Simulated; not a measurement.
C₄H₁₂SSi: several calculations on one system

### Relaxation

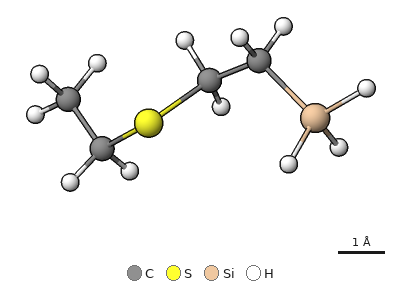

C$_{4}$H$_{12}$SSi, before the relaxation. A ball-and-stick model, seen at a tilt.

The run was meant to prepare an end point of a later path (torsion) calculation, from a guessed geometry; whether the relaxed structure still is that end point isn't judged here.

Theory: RHF/STO-3G.

Input file:
```yaml
crystal:
  periodic: [false, false, false]
  atoms:
    - { symbol: C, position_ang: [-2.9188, 0.0181, 0.0841] }
    - { symbol: C, position_ang: [-1.9629, -0.9998, 0.4769] }
    - { symbol: S, position_ang: [-0.4643, -0.2753, 1.1473] }
    - { symbol: C, position_ang: [0.3591, 0.4456, -0.3635] }
    - { symbol: C, position_ang: [1.7029, 0.9595, -0.1493] }
    - { symbol: Si, position_ang: [3.0742, -0.2765, -0.0132] }
    - { symbol: H, position_ang: [-3.191, 0.7233, 0.9149] }
    - { symbol: H, position_ang: [-2.5656, 0.694, -0.7639] }
    - { symbol: H, position_ang: [-3.8902, -0.3993, -0.218] }
    - { symbol: H, position_ang: [-1.7093, -1.6418, -0.3467] }
    - { symbol: H, position_ang: [-2.4076, -1.6323, 1.2749] }
    - { symbol: H, position_ang: [-0.333, 1.2781, -0.6505] }
    - { symbol: H, position_ang: [0.222, -0.2902, -1.1722] }
    - { symbol: H, position_ang: [1.6989, 1.6343, 0.7646] }
    - { symbol: H, position_ang: [1.9478, 1.5921, -0.9834] }
    - { symbol: H, position_ang: [2.9547, -1.1075, 1.2166] }
    - { symbol: H, position_ang: [4.3974, 0.4318, 0.0361] }
    - { symbol: H, position_ang: [3.0481, -1.1427, -1.2024] }
basis:
  gaussian: { orbitals: STO-3G }
hamiltonian:
  xc: hf
relax:
  f_tol: 0.015
  max_steps: 40
```

Run as
```bash
dft run input.yaml --threads 1 --pin off --max-ram 2048MiB --backend cpu --events-out ev --progress --plain --runs-dir out
```

**Predict the outcome.**

H18 moves most after the best rigid fit: 0.41 Å. Largest moves by element: H 0.41 Å, S 0.20 Å, C 0.15 Å, Si 0.13 Å. Near-neighbour distances that change, for instance: C1–C2 1.451 → 1.544 Å, C4–C5 1.455 → 1.548 Å, Si6–H17 1.502 → 1.423 Å, Si6–H16 1.489 → 1.422 Å. Bond angles that change, for instance: C5–C4–H13 117.3° → 109.5°, S3–C4–H12 102.8° → 110.3°, H7–C1–H9 103.1° → 108.3°. Over 10 accepted moves (11 points after the start) the energy falls by 95.3 kJ/mol. The largest force component goes from 6.9 to 0.012 eV/Å. The line search rejected the trial step at point 5 of the run, counted from 0. The run took 22 s on 1 thread of Arm Neoverse V2, on a shared host, peak memory 0.11 GiB.

Step by step:

```
step  E − E(0), kJ/mol  largest force component, eV/Å      note
   0              0.00                         6.9124          
   1            -81.56                         1.9426          
   2            -92.27                         0.4986          
   3            -93.82                         0.2540          
   4            -94.78                         0.0638          
   5            -94.35                         0.2130  rejected
   6            -94.99                         0.0231          
   7            -95.15                         0.0739          
   8            -95.20                         0.0518          
   9            -95.26                         0.0180          
  10            -95.27                         0.0344          
  11            -95.28                         0.0123
```

The structure at the end:

```xyz
18

C    -2.9969    0.0623    0.1989
C    -1.8860   -0.9967    0.3702
S    -0.3288   -0.3705    1.0322
C     0.3048    0.4631   -0.4405
C     1.7387    1.0013   -0.2174
Si    3.0428   -0.3031    0.1064
H    -3.2115    0.5518    1.1445
H    -2.7094    0.8236   -0.5198
H    -3.9101   -0.4073   -0.1567
H    -1.7166   -1.4943   -0.5838
H    -2.2370   -1.7576    1.0644
H    -0.3436    1.2951   -0.7131
H     0.3026   -0.2247   -1.2859
H     1.7229    1.7119    0.6031
H     2.0207    1.5658   -1.1010
H     2.8970   -0.8632    1.4054
H     4.3308    0.2937    0.0087
H     2.9423   -1.3396   -0.8632
```

The end point in the same view:

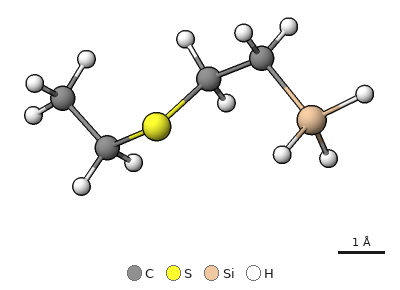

Limits of the set-up: STO-3G is a minimal basis, so the numbers are rough.

### Relaxation

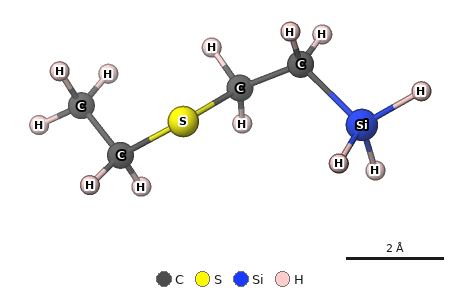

C4H12SSi, before the relaxation. Style: ball-and-stick. Shown at a tilt.

The run was meant to prepare an end point of a later path (torsion) calculation, from a guessed geometry; whether the relaxed structure still is that end point isn't judged here.

Computed with RHF/STO-3G.

Input
```yaml
crystal:
  periodic: [false, false, false]
  atoms:
    - { symbol: C, position_ang: [-2.9188, 0.0181, 0.0841] }
    - { symbol: C, position_ang: [-1.9629, -0.9998, 0.4769] }
    - { symbol: S, position_ang: [-0.4643, -0.2753, 1.1473] }
    - { symbol: C, position_ang: [0.3591, 0.4456, -0.3635] }
    - { symbol: C, position_ang: [1.7029, 0.9595, -0.1493] }
    - { symbol: Si, position_ang: [3.0742, -0.2765, -0.0132] }
    - { symbol: H, position_ang: [-3.191, 0.7233, 0.9149] }
    - { symbol: H, position_ang: [-2.5656, 0.694, -0.7639] }
    - { symbol: H, position_ang: [-3.8902, -0.3993, -0.218] }
    - { symbol: H, position_ang: [-1.7093, -1.6418, -0.3467] }
    - { symbol: H, position_ang: [-2.4076, -1.6323, 1.2749] }
    - { symbol: H, position_ang: [-0.333, 1.2781, -0.6505] }
    - { symbol: H, position_ang: [0.222, -0.2902, -1.1722] }
    - { symbol: H, position_ang: [1.6989, 1.6343, 0.7646] }
    - { symbol: H, position_ang: [1.9478, 1.5921, -0.9834] }
    - { symbol: H, position_ang: [3.09439, -1.21519, -1.16892] }
    - { symbol: H, position_ang: [2.90671, -1.08973, 1.23803] }
    - { symbol: H, position_ang: [4.35408, 0.44554, 0.06261] }
basis:
  gaussian: { orbitals: STO-3G }
hamiltonian:
  xc: hf
relax:
  f_tol: 0.015
  max_steps: 40
output:
  orbitals: {}
```

Command:
```bash
dft run input.yaml --threads 1 --pin off --max-ram 2048MiB --backend cpu --events-out ev --progress --plain --runs-dir out
```

Predict the outcome.

The largest move after the best rigid fit is that of H16, 0.38 Å. Largest moves by element: H 0.38 Å, S 0.19 Å, Si 0.14 Å, C 0.14 Å. Near-neighbour distances that change, for instance: C1–C2 1.451 → 1.544 Å, C4–C5 1.455 → 1.548 Å, Si6–H17 1.502 → 1.422 Å, Si6–H16 1.489 → 1.423 Å. Among the angles between lasting bonds that change: C5–C4–H13 117.3° → 109.5°, S3–C4–H12 102.8° → 110.3°, H7–C1–H9 103.1° → 108.3°. Over 11 geometry steps the energy falls by 0.994 eV. The largest force component goes from 6.9 to 0.011 eV/Å. Cost: 22 s on 1 thread of Arm Neoverse V2, on a shared host, peak memory 0.11 GiB.

The structure at the end:

```xyz
18

C    -2.9984    0.0613    0.1882
C    -1.8894   -0.9967    0.3763
S    -0.3355   -0.3654    1.0411
C     0.3027    0.4598   -0.4344
C     1.7364    0.9978   -0.2096
Si    3.0391   -0.3063    0.1204
H    -3.2168    0.5619    1.1269
H    -2.7070    0.8139   -0.5381
H    -3.9103   -0.4117   -0.1661
H    -1.7151   -1.5043   -0.5715
H    -2.2446   -1.7501    1.0764
H    -0.3441    1.2909   -0.7131
H     0.3023   -0.2325   -1.2762
H     1.7192    1.7107    0.6088
H     2.0206    1.5596   -1.0941
H     2.9394   -1.3463   -0.8456
H     2.8910   -0.8620    1.4213
H     4.3276    0.2898    0.0229
```

After the run, drawn alike:

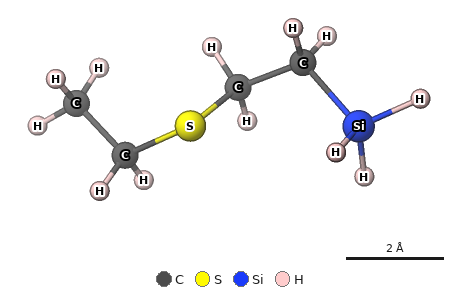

Limits of the set-up: STO-3G is a minimal basis, so the numbers are rough.

### Path

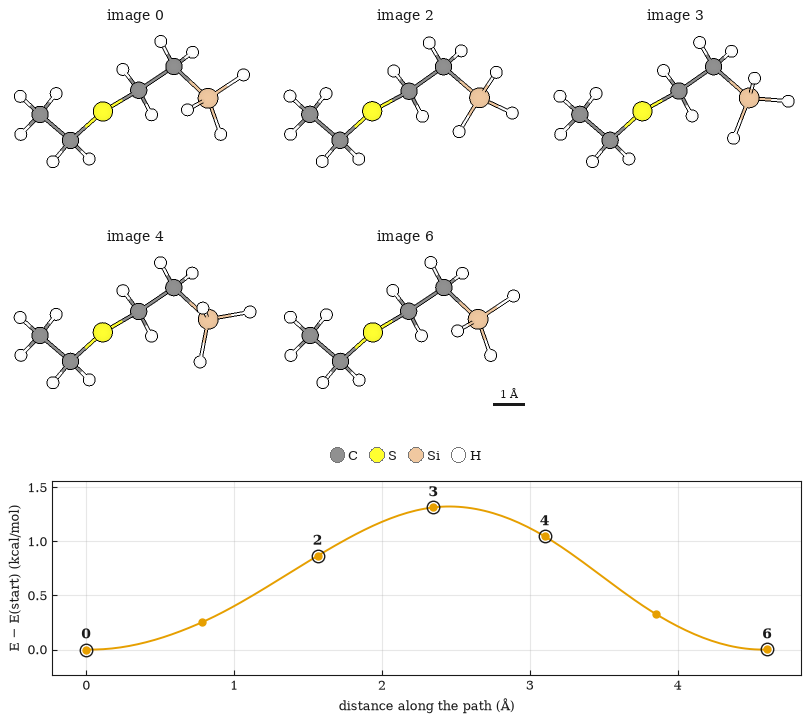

A search for the minimum-energy path of C$_{4}$H$_{12}$SSi by the nudged elastic band. Images are numbered from 0 (start) to 6 (end). Style: ball-and-stick. Shown from a free direction.

These are results of an electronic-structure code, RHF/STO-3G, not measurements. Run with 5 movable images; climbing image; force threshold 0.05 eV/Å; iteration limit 60; starting path by image-dependent pair potential.

Q: Read off the barrier and say what moves.

A: The two ends have the same energy, and the highest point, image 3, lies 1.31 kcal/mol above the start. The motion is a rotation about the C–Si bond by about 120°. No bond forms or breaks between the ends. The band converged in 4 iterations, with a climbing image at the top.

Limits of the set-up: STO-3G is a minimal basis, so the numbers are rough.

The run took 39 s on 1 thread of Arm Neoverse V2, with other jobs on the host, peak memory 0.23 GiB.
